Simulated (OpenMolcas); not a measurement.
# Single-point calculation, with input and output: CH4Zn (part 1 of 2)

System: CH4Zn.
Method: MP2/pcseg-1, RHF (OpenMolcas 26.06).

The geometry comes from this level: GFN2-xTB.

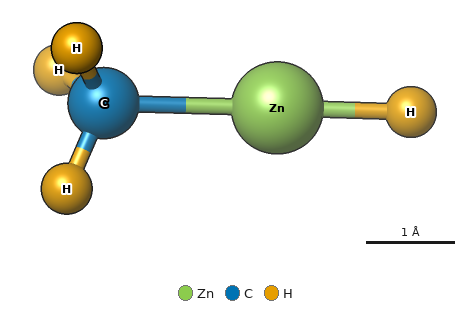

Figure 1. The structure as given in the input (ball-and-stick view, seen at a tilt). Sticks mark near contacts.

**Input**
```
&GATEWAY
 BASLIB=$CurrDir
 COORD
 6
 angstrom
 Zn      -0.013990       0.012770      -1.289600
 C        0.002130       0.000530       0.717490
 H       -0.435830       0.896670       1.149410
 H        1.008440      -0.071050       1.121990
 H       -0.552070      -0.838390       1.131540
 H       -0.008670      -0.000540      -2.830840
 BASIS=pcseg-1
 GROUP=NoSym

&SEWARD

&SCF
 THRESHOLDS=1e-10 1e-07 1e-07 1e-05
 PRORBITALS=1 2

&MBPT2
 FROZEN=6
```

Run on 1 thread of Arm Neoverse N1, 54 GiB of memory available, shared host.

Run as:
```bash
export MOLCAS_MEM=1860
pymolcas mol.inp > mol.log
```

**The program's output**
```
--- Start Module: gateway ---

                                              &GATEWAY

                       available to each process: 1.9 GB of memory, 1 thread

 Basis Set     1 Label: ZN.PCSEG-1
 Basis set is read from library:.
 basistype.tbl is not found

 Basis Set     2 Label: C.PCSEG-1
 Basis set is read from library:.
 basistype.tbl is not found

 Basis Set     3 Label: H.PCSEG-1
 Basis set is read from library:.
 basistype.tbl is not found

++    Symmetry information:
      ---------------------

                    Character Table for C1

                             E
                    a        1  x, y, xy, Rz, z, xz, Ry, yz, Rx, I
--

++    Basis set information:
      ----------------------

      Basis set label: ZN.PCSEG-1.........

      Electronic valence basis set:
      ------------------
      Associated Effective Charge  30.000000 au
      Associated Actual Charge     30.000000 au
      Nuclear Model: Point charge

      Shell  nPrim  nBasis  Cartesian Spherical Contaminant
         s      14       5        X
         p      10       3        X
         d       6       2                 X
         f       1       1                 X

      Basis set label: C.PCSEG-1.........

      Electronic valence basis set:
      ------------------
      Associated Effective Charge   6.000000 au
      Associated Actual Charge      6.000000 au
      Nuclear Model: Point charge

      Shell  nPrim  nBasis  Cartesian Spherical Contaminant
         s       8       3        X
         p       4       2        X
         d       1       1                 X

      Basis set label: H.PCSEG-1.........

      Electronic valence basis set:
      ------------------
      Associated Effective Charge   1.000000 au
      Associated Actual Charge      1.000000 au
      Nuclear Model: Point charge

      Shell  nPrim  nBasis  Cartesian Spherical Contaminant
         s       4       2        X
         p       1       1        X
--

++    Molecular structure info:
      -------------------------

                    ************************************************
                    **** Cartesian Coordinates / bohr, angstrom ****
                    ************************************************

     Center  Label                x              y              z                     x              y              z
        1      ZN1             -0.026437       0.024132      -2.436991             -0.013990       0.012770      -1.289600
        2      C2               0.004025       0.001002       1.355860              0.002130       0.000530       0.717490
        3      H3              -0.823599       1.694461       2.172070             -0.435830       0.896670       1.149410
        4      H4               1.905675      -0.134265       2.120254              1.008440      -0.071050       1.121990
        5      H5              -1.043261      -1.584327       2.138301             -0.552070      -0.838390       1.131540
        6      H6              -0.016384      -0.001020      -5.349512             -0.008670      -0.000540      -2.830840

                    ***************************************
                    *    InterNuclear Distances / bohr    *
                    ***************************************

               1 ZN1           2 C2            3 H3            4 H4            5 H5            6 H6
    1 ZN1      0.000000
    2 C2       3.793043        0.000000
    3 H3       4.966781        2.054012        0.000000
    4 H4       4.952437        2.053989        3.285706        0.000000
    5 H5       4.955236        2.054821        3.286312        3.286219        0.000000
    6 H6       2.912647        6.705403        7.752448        7.714238        7.721961        0.000000

                    *******************************************
                    *    InterNuclear Distances / angstrom    *
                    *******************************************

               1 ZN1           2 C2            3 H3            4 H4            5 H5            6 H6
    1 ZN1      0.000000
    2 C2       2.007192        0.000000
    3 H3       2.628307        1.086936        0.000000
    4 H4       2.620717        1.086924        1.738721        0.000000
    5 H5       2.622198        1.087365        1.739041        1.738992        0.000000
    6 H6       1.541307        3.548347        4.102419        4.082199        4.086286        0.000000

                    **************************************
                    *    Valence Bond Angles / degree    *
                    **************************************
                          Atom centers                 Phi
                      3 H3       2 C2       4 H4       106.23
                      3 H3       2 C2       5 H5       106.23
                      4 H4       2 C2       5 H5       106.22
--

            Nuclear Potential Energy             86.86524800 au

--- Stop Module: gateway /rc=_RC_ALL_IS_WELL_ ---

--- Start Module: seward ---

                                              &SEWARD

                       available to each process: 1.9 GB of memory, 1 thread

               SEWARD will generate:
                  Multipole Moment integrals up to order  2
                  Kinetic Energy integrals
                  Nuclear Attraction integrals (point charge)
                  One-Electron Hamiltonian integrals
                  Velocity integrals
                  Orbital angular momentum around ( -0.0203   0.0191  -1.7313 )
                  Velocity quadrupole around ( -0.0203   0.0191  -1.7313 )
                  Two-Electron Repulsion integrals

                   Integrals are discarded if absolute value <: 1.00E-14
                   Integral cutoff threshold is set to       <: 1.00E-16

            Nuclear Potential Energy             86.86524800 au

      Basis set specifications :
      Symmetry species         a
      Basis functions           65

--- Stop Module: seward /rc=_RC_ALL_IS_WELL_ ---
--- Module seward spent 2 seconds ---

--- Start Module: scf ---

                                                &SCF

                       available to each process: 1.9 GB of memory, 1 thread

++    Input section:
      --------------

      Header of the integral files:

      Cartesian coordinates in angstrom:
      -----------------------------------------------------
      No.  Label        X            Y            Z
      -----------------------------------------------------
       1   ZN1       -0.01399000   0.01277000  -1.28960000
       2   C2         0.00213000   0.00053000   0.71749000
       3   H3        -0.43583000   0.89667000   1.14941000
       4   H4         1.00844000  -0.07105000   1.12199000
       5   H5        -0.55207000  -0.83839000   1.13154000
       6   H6        -0.00867000  -0.00054000  -2.83084000
      -----------------------------------------------------
      Nuclear repulsion energy =   86.86524800
--

++    Orbital specifications:
      -----------------------

      Symmetry species               1
                                     a
      Frozen orbitals                0
      Occupied orbitals             20
      Secondary orbitals            45
      Deleted orbitals               0
      Total number of orbitals      65
      Number of basis functions     65
--

      Molecular charge                           0.000

++    Optimization specifications:
      ----------------------------

      SCF Algorithm: Conventional
      Minimized density differences are used
      Number of density matrices in core                 5
      Maximum number of NDDO SCF iterations            400
      Maximum number of HF SCF iterations              400
      Threshold for SCF energy change             1.00E-10
      Threshold for density matrix                1.00E-07
      Threshold for Fock matrix                   1.00E-07
      Threshold for linear dependence             1.00E-09
      Threshold at which DIIS is turned on        1.50E-01
      Maximum depth in the DIIS procedure                5
      Maximum depth in the BFGS Hessian update          30
      Threshold at which QNR/C2DIIS is turned on  7.50E-02
      Threshold for Norm(delta) (QNR/C2DIIS)      1.00E-05
      All orbitals punched on: SCFORB
--

      Input vectors read from INPORB
      Orbital file label: *Guess orbitals

++ Convergence information
                                   SCF        iterations: Energy and convergence statistics

Iter     Tot. SCF        One-elec.       Two-elec.     Energy      Max Dij or  Max Fij      DNorm      TNorm      AccCon     Time
         Energy          Energy          Energy        Change      Delta Norm                                                in Sec.

 The total and one-electron energies are shifted by a value of      1000. a.u.

   1  -817.507611688 -1709.970304074   805.597444390   0.00E+00    3.54E-01*   1.34E-01*    1.09E+01   2.57E+02   None         0.
   2  -817.711091819 -1710.424946603   805.848606788  -2.03E-01*   5.16E-02*   3.05E-02*    1.15E+00   2.58E+02   EDIIS        0.
   3  -817.724239035 -1711.040508024   806.451020994  -1.31E-02*   3.51E-02*   1.69E-02*    2.13E-01   2.58E+02   c2DIIS       0.
   4  -817.726006132 -1711.035427026   806.444172898  -1.77E-03*   1.46E-02*   6.38E-03*    1.16E-01   2.58E+02   QNRc2DIIS    0.
   5  -817.726349644 -1711.027502177   806.435904537  -3.44E-04*   5.73E-03*   2.96E-03*    2.55E-02   2.58E+02   QNRc2DIIS    0.
   6  -817.726445854 -1711.089747110   806.498053261  -9.62E-05*   3.41E-03*   6.72E-04*    6.08E-03   2.58E+02   QNRc2DIIS    0.
   7  -817.726454794 -1711.036187111   806.444484322  -8.94E-06*   4.49E-04*   4.18E-04*    3.10E-03   2.58E+02   QNRc2DIIS    0.
   8  -817.726455793 -1711.069800128   806.478096340  -9.99E-07*   1.13E-04*   3.08E-05*    3.34E-04   2.58E+02   QNRc2DIIS    0.
   9  -817.726455811 -1711.069385907   806.477682100  -1.85E-08*   8.84E-06    3.28E-06*    1.24E-04   2.58E+02   QNRc2DIIS    0.
  10  -817.726455811 -1711.069388408   806.477684601  -1.73E-10*   3.96E-06    8.04E-07*    1.96E-05   2.58E+02   QNRc2DIIS    0.
  11  -817.726455811 -1711.069398249   806.477694442  -1.80E-11    3.16E-07    4.91E-07*    1.04E-03   2.58E+02   QNRc2DIIS    0.
  12  -817.726455811 -1711.069398242   806.477694435   2.27E-13*   1.42E-07    4.18E-08     1.24E-02   2.58E+02   QNRc2DIIS    0.
  13  -817.726455811 -1711.069398142   806.477694335   6.82E-13*   1.40E-08    4.71E-09     5.57E-04   2.58E+02   QNRc2DIIS    0.
  14  -817.726455811 -1711.069398179   806.477694372   3.18E-12*   5.24E-09    1.67E-09     1.47E-03   2.58E+02   QNRc2DIIS    0.
  15  -817.726455811 -1711.069398198   806.477694391  -9.09E-13    4.54E-10    1.45E-10     3.72E-02   2.58E+02   QNRc2DIIS    0.

       Convergence after  15 Iterations
--

 *****************************************************************************************************************************
 *                                             SCF/KS-DFT Program, Final results                                             *
 *                                                       Final Results                                                       *
 *****************************************************************************************************************************

::    Total SCF energy                              -1817.7264558114
      One-electron energy                           -2711.0693981979
      Two-electron energy                             806.4776943909
      Nuclear repulsion energy                         86.8652479957
      Kinetic energy (interpolated)                  1820.1344937633
      Virial theorem                                    0.9986770000
      Total spin, S(S+1)                                0.0000000000
      Total spin, S                                     0.0000000000
      Max non-diagonal density matrix element           0.0000000004
      Max non-diagonal Fock matrix element              0.0000000001

      All orbitals with orbital energies smaller than  E(LUMO)+0.5 are printed

++    Molecular orbitals:
      -------------------

      Title: SCF orbitals

      Molecular orbitals for symmetry species 1: a
```

The OpenMolcas run behind this (6 atoms in its input) took 5.7 s of wall time on one thread of Arm Neoverse N1. The machine was shared with other jobs.
